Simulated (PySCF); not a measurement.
**Run report: C$_{4}$H$_{10}$BN, NMR shielding calculation**

The run: NMR shielding calculation of C$_{4}$H$_{10}$BN, SMILES BN(C)CC=C. Method and program: GIAO PBE0/def2-TZVP NMR shielding, non-relativistic, IEF-PCM dichloromethane (PySCF 2.14.0).

The geometry comes from this level: GFN2-xTB. It belongs to a series of runs on one base structure; here: solvent dichloromethane; PBE0/def2-TZVP; conv 1e-06. Figures and captions count atoms from 1; the log counts them from 0 in places.

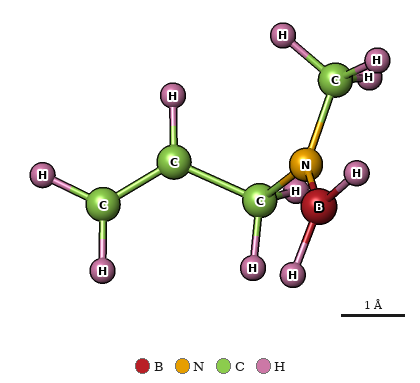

The structure (ball-and-stick view, seen at a tilt). Bond lengths as drawn: B–H 1.17 Å, B–N 1.38 Å, C–C 1.32 to 1.50 Å, C–H 1.08 to 1.10 Å and C–N 1.45 Å.

### Input file
```
{"job": {"kind": "nmr", "xc": "PBE0", "basis": "def2-TZVP", "solvent": "dichloromethane", "pop": false, "scf": {"conv": 1e-06}}, "charge": 0, "multiplicity": 1}
B     -1.471598    -1.169467    -0.815684
N     -0.884746    -0.339220     0.114974
C     -1.561874     0.780684     0.730743
C      0.493682    -0.484203     0.557464
C      1.398918     0.577549    -0.000615
C      2.419802     0.327867    -0.797663
H     -2.587077    -0.984767    -1.124011
H     -0.852733    -2.053616    -1.272079
H     -2.619667     0.745815     0.484947
H     -1.158203     1.734443     0.378465
H     -1.451350     0.743112     1.819327
H      0.854247    -1.465268     0.246625
H      0.522075    -0.433555     1.656096
H      1.168590     1.594592     0.287794
H      3.052034     1.111528    -1.180233
H      2.670302    -0.676551    -1.097562
```

The first line tells a small driver script what to run in PySCF; the rest is the geometry in Å.

Machine: 1 CPU thread, shared host.

Launched with:
```bash
OMP_NUM_THREADS=1 python <driver script> task.json out
```

### The program's output
```
final grid: 120752 points
cycle   1  E = -237.7904468615  dE =  5.197e-01  |g| = 3.595e-01  |ddm| = 2.756e+00
cycle   2  E = -237.8004090644  dE = -9.962e-03  |g| = 3.114e-01  |ddm| = 5.426e-01
cycle   3  E = -237.8258641473  dE = -2.546e-02  |g| = 4.415e-02  |ddm| = 2.645e-01
cycle   4  E = -237.8261628406  dE = -2.987e-04  |g| = 2.755e-02  |ddm| = 3.996e-02
cycle   5  E = -237.8263270003  dE = -1.642e-04  |g| = 5.842e-03  |ddm| = 1.665e-02
cycle   6  E = -237.8263344211  dE = -7.421e-06  |g| = 1.102e-03  |ddm| = 4.461e-03
cycle   7  E = -237.8263347059  dE = -2.848e-07  |g| = 3.909e-04  |ddm| = 1.138e-03
converged SCF energy = -237.8263347059

GIAO shielding tensors (ppm)
atom      isotropic    diamagn.    paramagn.     s11        s22        s33       span
  0 B       68.034     202.499    -134.466     37.222     56.776    110.103     72.881
  1 N      103.355     301.955    -198.600    -43.508    136.088    217.484    260.992
  2 C      144.759     245.656    -100.897    114.272    133.271    186.733     72.461
  3 C      122.876     244.592    -121.716    105.331    112.530    150.767     45.436
  4 C       43.770     255.267    -211.497    -84.645     45.955    169.999    254.644
  5 C       67.938     254.903    -186.965    -40.129     80.820    163.123    203.252
  6 H       27.320      32.575      -5.256     25.376     26.975     29.608      4.232
  7 H       27.247      33.300      -6.053     24.962     26.925     29.853      4.892
  8 H       28.434      29.780      -1.346     24.880     27.508     32.914      8.034
  9 H       28.351      30.168      -1.818     24.397     27.419     33.236      8.840
 10 H       28.966      29.395      -0.430     25.897     27.008     33.992      8.095
 11 H       27.655      32.255      -4.600     24.563     27.780     30.622      6.059
 12 H       27.943      30.438      -2.495     25.113     27.758     30.959      5.846
 13 H       24.828      31.701      -6.873     21.650     23.604     29.231      7.581
 14 H       26.435      29.802      -3.367     24.077     25.459     29.770      5.693
 15 H       26.296      31.557      -5.261     23.211     25.813     29.864      6.653
```

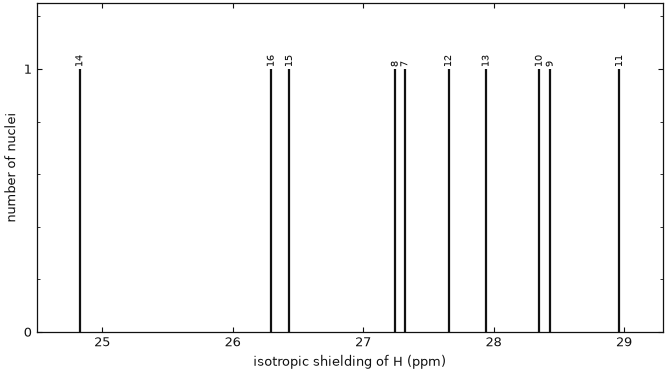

Isotropic shieldings of the hydrogen nuclei in this fixed geometry, labelled by atom number; shielding grows to the right, so chemical shift grows to the left. The least shielded is H14 (24.8 ppm), the most shielded H11 (29.0 ppm).

### Key numbers

| quantity | value |
| --- | --- |
| outcome | converged |
| total energy | −237.826335 hartree |
| HOMO | −7.35 eV |
| LUMO | −0.06 eV |
| dipole moment | 2.50 D |
| isotropic shielding, B | 68.0 ppm |
| isotropic shielding, N | 103.4 ppm |
| isotropic shielding, C | 43.8 to 144.8 ppm |
| isotropic shielding, H | 24.8 to 29.0 ppm |
| wall time | 29 s |
| peak memory | 1.2 GiB |

### Remarks

Settings chosen away from the usual ones: solvent dichloromethane; PBE0/def2-TZVP; conv 1e-06.

Hardware: one thread of Arm Neoverse V1. The machine was shared with other jobs.
